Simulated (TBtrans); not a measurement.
# Eigenchannels: Sb chain with two Si atoms in line

The transmission of a Sb chain with two Si atoms in line is taken apart here into eigenchannels, independent ways through the junction (PBE in SIESTA and TBtrans, DZP basis). They are numbered by size at each energy, so that one number can stand for different waves at different energies. Spin–orbit coupling is left out. Both spins are treated alike.

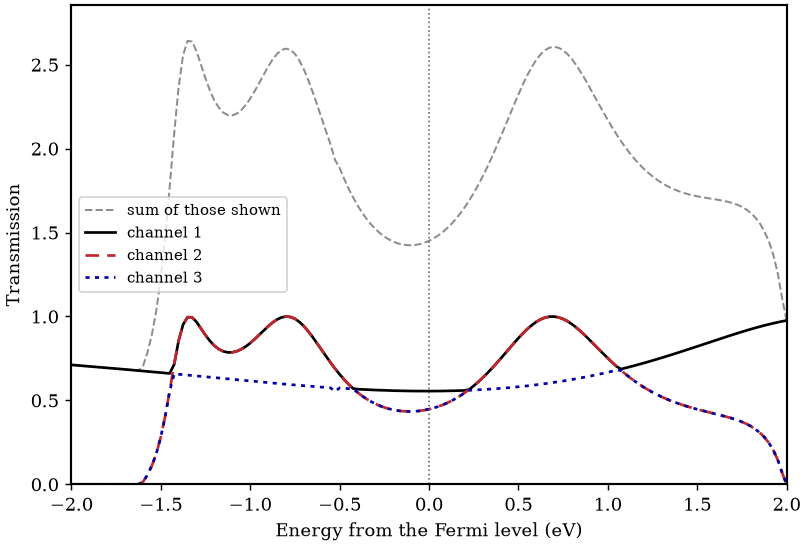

At the Fermi level channel 1, channel 2 and channel 3 pass 0.56, 0.45 and 0.45 of an electron wave for each spin. In this window channel 2 passes more than a tenth only between −1.55 and 1.95 eV. The leads are straight, evenly spaced chains, which a free chain of such atoms needn't be.

Values given without a source come from calculations.

Run time: 2.3 s on 2 MPI ranks of Arm Neoverse V2, shared host (TBtrans, transmission, PBE, SiSb5, 12 atoms, k-mesh 1×1×2, basis DZP, transverse mesh 1×1). The earlier runs whose files it reads are not counted.
